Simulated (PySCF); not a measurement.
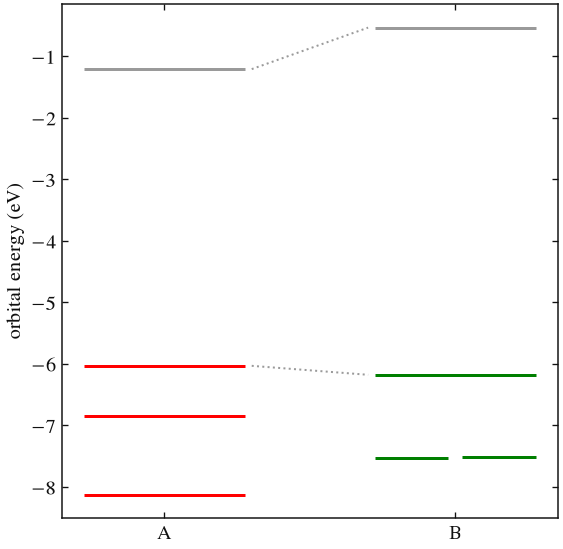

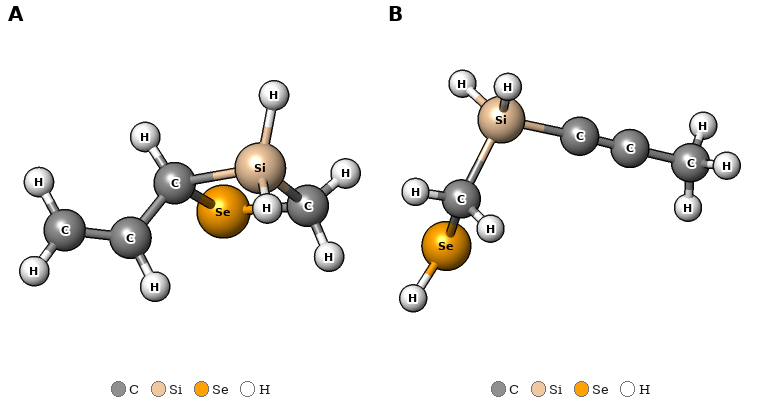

Related molecules: A is C₄H₈SeSi, SMILES C=C[C@H]1[SiH2]C[Se]1; B is C₄H₈SeSi, SMILES CC#C[SiH2]C[SeH]. Frontier orbital energies, B3LYP/def2-SVPD, PySCF, at a GFN2-xTB geometry (no frequency check); drawn are at most three filled levels and, in grey, the LUMO with any level within 0.03 eV of it; dotted lines join the HOMOs and the LUMOs.

What does the change do to the frontier levels?

From A to B the HOMO falls by 0.15 eV and the LUMO rises by 0.67 eV, so the separation goes from 4.82 to 5.64 eV.

Limits of at least one run: one conformer of a flexible molecule; spin-orbit coupling is left out, and with Se it can shift these levels and split any degenerate set; the tight-binding geometry is rougher than a DFT one and adds to the error.

Of two timed runs behind this (TDDFT B3LYP/def2-SVPD; inputs of 14 atoms), the shorter took 33 s of wall time and the longer 41 s, on one thread of Arm Neoverse V2. The hosts were shared with other jobs.
